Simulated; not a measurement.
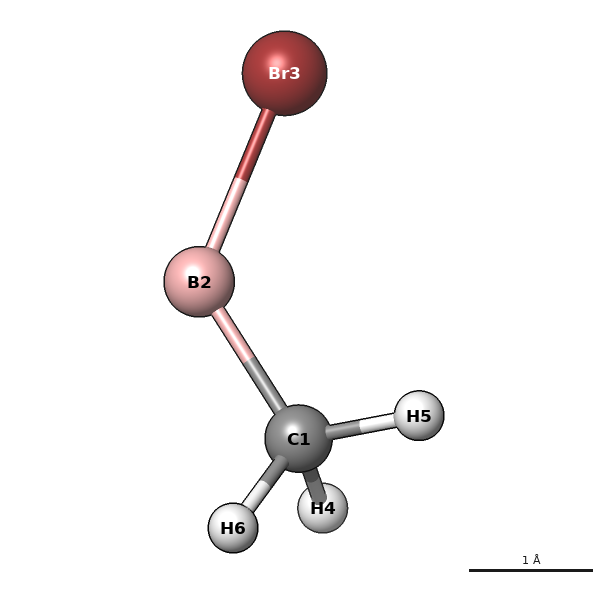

The picture comes from a calculation with the program.

Numbered structure. State: neutral, doublet. Geometry: moved along internal coordinates away from the minimum.

**What is the geometry at C1?**

C1 has 4 neighbours (B2 at 1.54, H4 at 1.36, H5 at 1.09, H6 at 1.09 Å); the arrangement is tetrahedral.

**Describe the coordination of atom 2.**

B2 has 2 neighbours (C1 at 1.54, Br3 at 1.89 Å); the arrangement is bent.

The run behind this (6 atoms in its input) took 0.85 s of wall time on 4 threads (processor not recorded). The program was a development build.
